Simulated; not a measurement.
**Run report: Si2NH6Br, single-point calculation**

System: Si2NH6Br, SMILES N[SiH]([SiH3])Br.
Method: RKS B2PLYP/6-31G.

The geometry comes from this level: PBE0-D4/def2-TZVP.

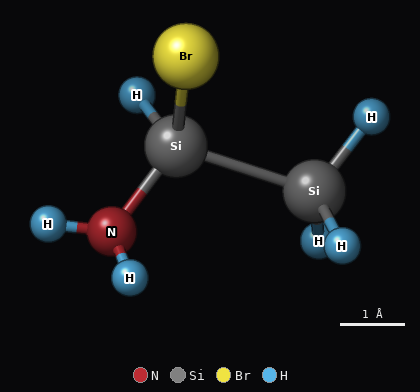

Fig. 1: The structure (ball-and-stick view, seen at an oblique angle). Bond lengths as drawn: Br–Si 2.26 Å, H–N 1.01 Å, H–Si 1.48 to 1.49 Å, N–Si 1.71 Å and Si–Si 2.34 Å.

Input file:
```yaml
crystal:
  periodic: [false, false, false]
  atoms:
    - {symbol: N, position_ang: [-0.486369, 1.721578, 0.103997]}
    - {symbol: Si, position_ang: [-0.488508, 0.105561, 0.652633]}
    - {symbol: Si, position_ang: [1.071060, -1.148338, -0.550846]}
    - {symbol: Br, position_ang: [-2.453904, -0.971670, 0.391630]}
    - {symbol: H, position_ang: [-0.524113, 1.921234, -0.883133]}
    - {symbol: H, position_ang: [-0.965545, 2.433061, 0.633970]}
    - {symbol: H, position_ang: [-0.265753, 0.138111, 2.117458]}
    - {symbol: H, position_ang: [0.972424, -2.578726, -0.163682]}
    - {symbol: H, position_ang: [0.770189, -1.010897, -2.001992]}
    - {symbol: H, position_ang: [2.453618, -0.660914, -0.297037]}
basis:
  gaussian: {orbitals: 6-31G}
hamiltonian: {xc: {name: B2PLYP}, dispersion: d4}
accuracy: high
output: {forces: true}
```

Run on 4 threads of Intel Xeon @ 2.80GHz, 23 GiB of memory available, shared host.

Launch command:
```bash
dft run in.yaml --threads 4 --pin off --events-out ev --progress --plain --max-ram 10444MiB
```

Output:
```
Error: invalid value for `hamiltonian.dispersion`: no damping is tabulated for this functional; type it, or the functional that lends it
```

What the run reported:

- outcome: refused by the program

A setting was made wrong on purpose: damping. The program refused the input: “invalid value for `hamiltonian.dispersion`: no damping is tabulated for this functional; type it, or the functional that lends it”

Time and hardware: the run behind this (10 atoms in its input) lasted 0.05 s of wall time on 4 threads of Intel Xeon at 2.8 GHz. The machine was shared with other jobs. The program was a development build.
